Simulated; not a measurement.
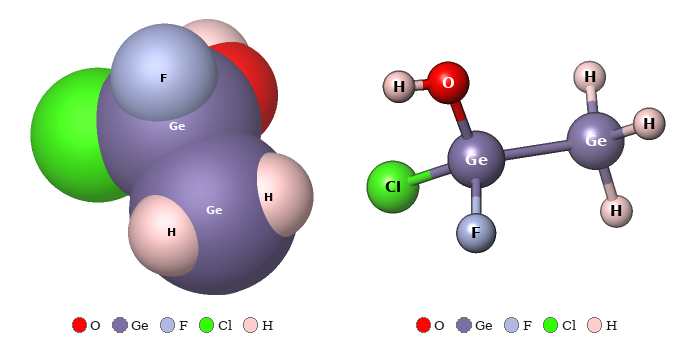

Two views of one molecule.

Describe the molecule.

Formula ClFGe2H4O. Its SMILES string is `[OH][Ge@@]([F])([Cl])[GeH3]`. The point group is C1. Coordination: 1 O bent; 2 Ge tetrahedral.

More results for the same structure follow; atom numbers are the same in all pictures, views and colours differ. Computed geometry: PBE0-D4/def2-TZVP optimisation.

Electronic properties

Level of theory: RKS HSE06 (plane-wave form)-D4/def2-TZVPP.

> Give the LUMO energy (Kohn–Sham orbital) at this level.

−1.10 eV.

> What is the HOMO energy (Kohn–Sham orbital)?

−8.47 eV.

> Give the dispersion correction at this level.

−18.4 kJ/mol.

Vibrations

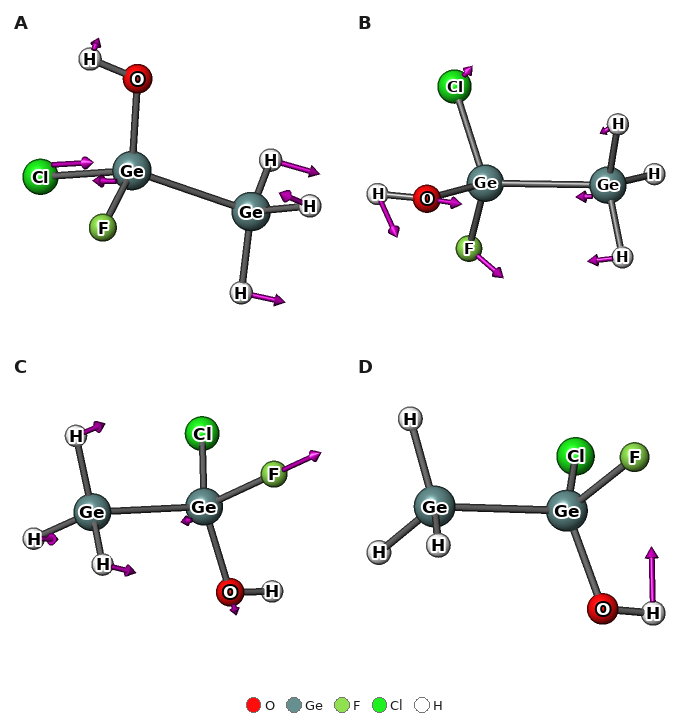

4 normal modes of one molecule or complex, as arrows. Harmonic vibrations computed with RKS PBE0-D4/def2-TZVP at a stationary point of the same level.

> Match the panels to the wavenumbers 191 cm⁻¹, 426 cm⁻¹, 694 cm⁻¹, 917 cm⁻¹.

A: 426 cm⁻¹, Ge–Cl stretching
B: 191 cm⁻¹
C: 694 cm⁻¹, Ge–F stretching
D: 917 cm⁻¹, Ge–O–H bending

Dipole moment

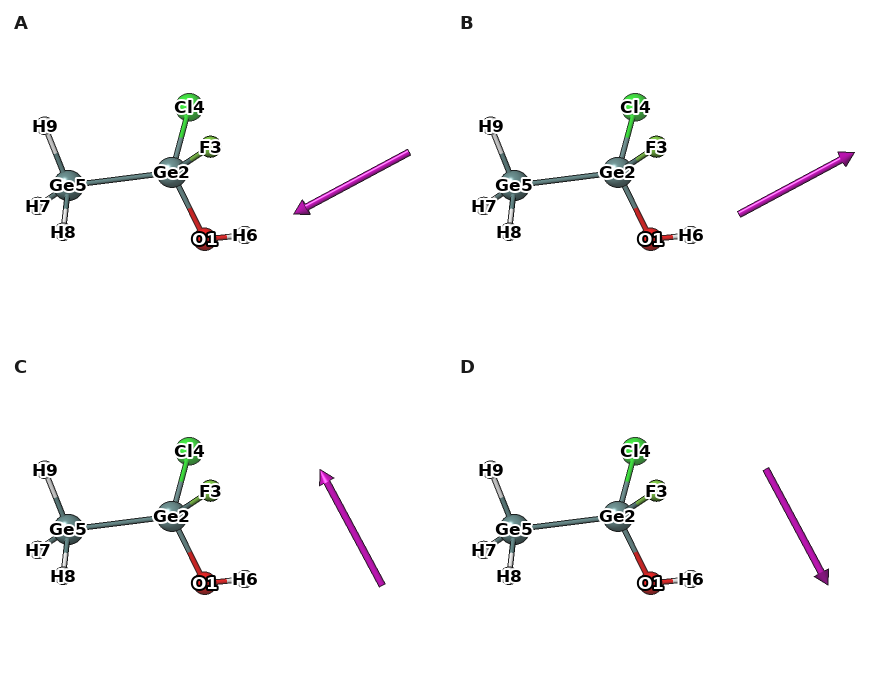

The same molecule four times, each with an arrow. Properties computed with RKS B3LYP-D4/def2-TZVPP.

> Which arrow points along the dipole moment, from the negative to the positive end?

A. The dipole moment is 1.95 D; it points from the side of F3 to the side of H7 (the outermost atoms at the two ends).

Charges

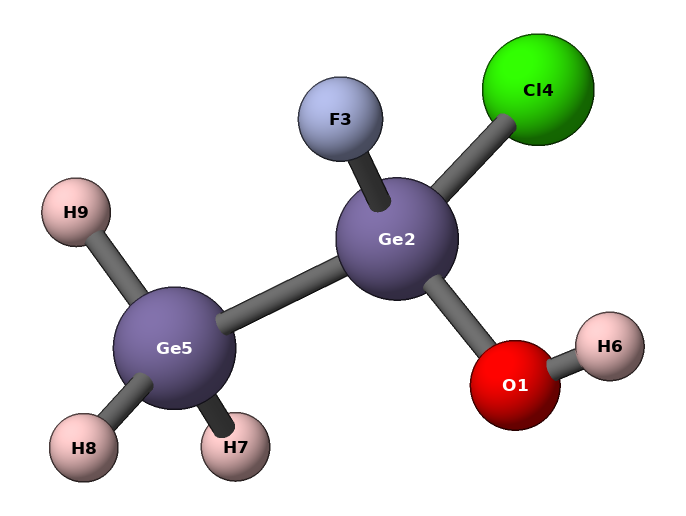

The questions are on Mulliken charges. Level of theory: RKS r2SCAN-D4/def2-TZVPP.

> Which atom carries the highest charge (most positive or least negative)?

Ge2 (0.77 e).

> And the lowest?

O1 (−0.42 e).

List the Mulliken charges.

```json
{"atom": "O1", "value (e)": "−0.42"}
{"atom": "Ge2", "value (e)": "0.77"}
{"atom": "F3", "value (e)": "−0.36"}
{"atom": "Cl4", "value (e)": "−0.31"}
{"atom": "Ge5", "value (e)": "0.05"}
{"atom": "H6", "value (e)": "0.20"}
{"atom": "H7", "value (e)": "0.02"}
{"atom": "H8", "value (e)": "0.02"}
{"atom": "H9", "value (e)": "0.02"}
```

Mulliken values depend strongly on the basis set and can even reverse the polarity of a bond.

Cost: 5 timed runs behind this (inputs of 9 atoms) needed 8 to 80 s of wall time each (median 11 s), on 2 threads of AMD EPYC 7R13, plus one NVIDIA H100 GPU for 2 of the runs. For example: r2SCAN-D4/def2-TZVPP single point, 9 s on 2 threads; B3LYP-D4/def2-TZVPP single point, 11 s on 2 threads; PBE0-D4/def2-TZVP relaxation, 31 s on one NVIDIA H100 GPU, with 2 threads; PBE0-D4/def2-TZVP vibrational analysis, 80 s on one NVIDIA H100 GPU, with 2 threads. Launch command of the longest: `dft run in.yaml --threads 2 --pin off --events-out ev --progress --plain --max-ram 32768MiB --backend cuda --devices 0, --max-vram 18GiB`. Each time covers all that its run computed. The hosts and some GPUs were shared with other jobs. The program was a development build.
